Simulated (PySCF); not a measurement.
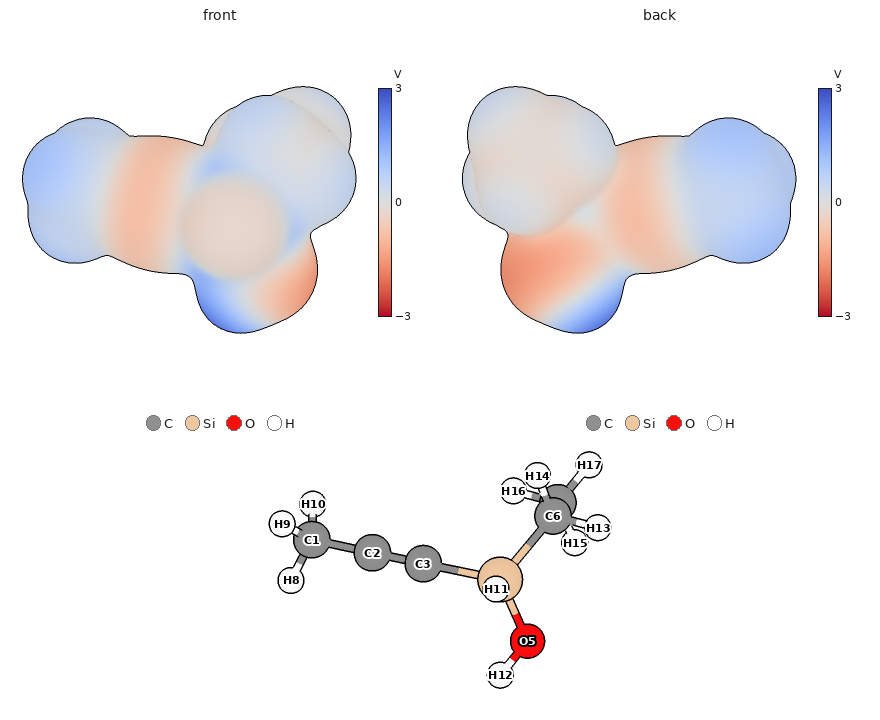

C5H10OSi. The molecular electrostatic potential painted on the density surface at 0.002 e/bohr³, seen from the front and from behind; red is negative and blue positive. The bare structure is drawn below in the same view.

Geometry: PBE0-D3(BJ)/def2-SVP.

These are results of PBE0/pcSseg-1, SCF density, gas phase, non-relativistic in PySCF, not measurements.

Input

```
{"job": {"kind": "nmr", "xc": "PBE0", "basis": "pcSseg-1"}, "charge": 0, "multiplicity": 1}
C      3.348879     0.644171    -0.368238
C      2.030397     0.043675    -0.288383
C      0.921356    -0.461202    -0.226320
Si    -0.753443    -1.205309    -0.124286
O     -0.889228    -2.088563     1.286789
C     -2.070620     0.115751    -0.052960
C     -1.921810     1.067817     1.130392
H      4.067219     0.105241     0.269219
H      3.730763     0.621769    -1.400900
H      3.326124     1.694400    -0.037905
H     -0.932506    -2.080164    -1.324121
H     -0.147512    -2.661882     1.499396
H     -3.048455    -0.396429    -0.025084
H     -2.042245     0.664427    -1.010825
H     -1.978863     0.522502     2.084653
H     -0.949670     1.585143     1.106689
H     -2.709125     1.837824     1.136135
```

Run with:

```sh
OMP_NUM_THREADS=1 python probes_run.py task.json out
```

> Describe the electrostatic potential map.

The most negative region (about −1.6 V) lies over O5, the most positive (about +2.2 V) over H12. O5 is a likely acceptor of a hydrogen bond.

> What dipole moment does the calculation give?

Its dipole moment is 2.29 D.

The PBE0/pcSseg-1 NMR shielding run behind this (17 atoms in its input) took 27 s of wall time on one thread of Arm Neoverse V2, with a peak memory of 0.99 GiB. The host was shared with other jobs.
